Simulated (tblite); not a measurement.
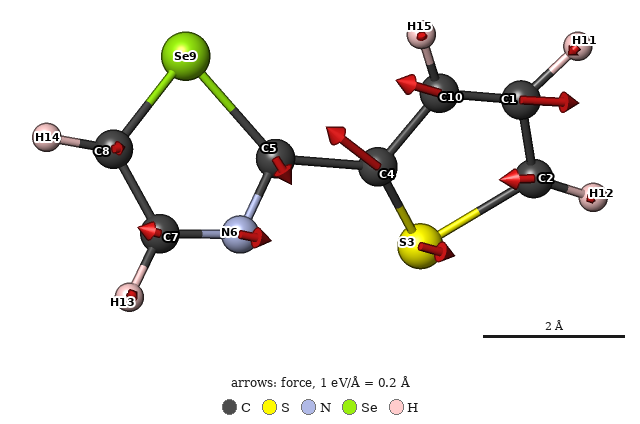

Starting geometry of C7H5NSSe with the computed forces as red arrows. Style: ball-and-stick. Shown at a tilt.

These are results of GFN2-xTB geometry optimisation, gas phase in tblite, not measurements. 

Q: Is this structure relaxed? If not, where do the atoms go?

A: It isn't relaxed: the largest force vector, on C4, is 5.66 eV/Å. The final displacements have little in common with the starting forces (cosine between the two patterns 0.18). The largest move after the best rigid fit is that of Se9, 0.79 Å. Largest moves by element: Se 0.79 Å, H 0.71 Å, S 0.57 Å, N 0.36 Å, C 0.33 Å. Some distances before and after: C4–C5 1.661 → 1.424 Å, C2–S3 1.886 → 1.717 Å, S3–C4 1.644 → 1.737 Å, C1–C10 1.332 → 1.404 Å. Among the angles between lasting bonds that change: C4–C5–Se9 135.3° → 121.7°, C5–C4–C10 115.5° → 128.4°, S3–C4–C5 132.0° → 120.5°. Among other motions, torsion angles change about C4–C5 by about 40°. Over 65 geometry steps the energy falls by 169.8 kJ/mol. Cost: 0.48 s on 1 thread of Arm Neoverse V2, with other jobs on the host.
